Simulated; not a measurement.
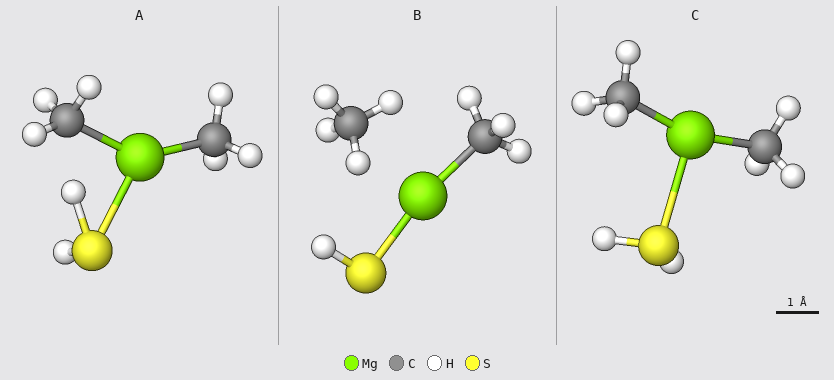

Three geometries of C2H8MgS: a saddle point and the two minima that it joins, in shuffled order. A ball-and-stick model, seen at a tilt. Sticks join atoms that are closer than about 1.2 times the sum of their covalent radii (a little more with hydrogen).

Stationary points at PBE0-D4/def2-TZVP, single-point energies with B2PLYP, B3LYP-D4, BHLYP-D4, CCSD(T)/CBS (def2-TZVPP where no basis is named). The energies are electronic, without zero-point or thermal terms, and both ends are the minima reached downhill from the saddle, with any fragments still in contact. CCSD(T)/CBS stands for a frozen-core estimate: MP2 correlation extrapolated from def2-TZVPP and def2-QZVPP, CCSD(T) minus MP2 from the smaller set.

> Which frame is the transition state, what reaction does it lead through, and what barrier is to be expected?

Frame A is the saddle point. Counted by bonded pieces, C holds C₂H₆Mg + H₂S and B holds CH₄ + CH₄MgS. From C over the saddle to B, bonds form: Mg–S (2.78 → 2.60 → 2.31 Å), C–H (3.57 → 1.74 → 1.09 Å). Bonds break: C–Mg (2.10 → 2.18 → 3.00 Å), H–S (1.34 → 1.50 → 3.50 Å). The saddle has one imaginary mode, 570i cm⁻¹. With B2PLYP the barrier is 9.7 kcal/mol from C and 42.4 kcal/mol from B, and B lies 32.7 kcal/mol below C. By Pauling bond orders of the changing bonds the saddle lies closer to C, the higher end, as Hammond's postulate suggests.

```tsv
level	barrier from C (kcal/mol)	barrier from B (kcal/mol)	B less C (kcal/mol)
B2PLYP	9.7	42.4	−32.7
B3LYP-D4	8.8	41.2	−32.4
BHLYP-D4	11.9	45.4	−33.5
CCSD(T)/CBS	9.8	42.2	−32.3
```

Against CCSD(T)/CBS, B2PLYP comes closest on the barrier from C (−0.1 kcal/mol) and BHLYP-D4 misses most (+2.1 kcal/mol).

Cost: 12 of the runs behind this (inputs of 12 atoms) needed 2.1 s to 2.1 min of wall time each (median 3.1 s), on 4 threads of virtual AMD Turin. For example: B3LYP-D4/def2-TZVPP (3 runs), 2.1 to 2.3 s each; BHLYP-D4/def2-TZVPP (3 runs), 2.2 to 2.5 s each; PBE0-D4/def2-TZVP vibrational analysis (3 runs), 1.8 to 2.1 min each. Launch command: `dft run in.yaml --threads 4 --pin off --events-out ev --progress --plain --max-ram 9574MiB`. The times give a sense of scale, and aren't a controlled comparison. The hosts were shared with other jobs. The program was a development build.
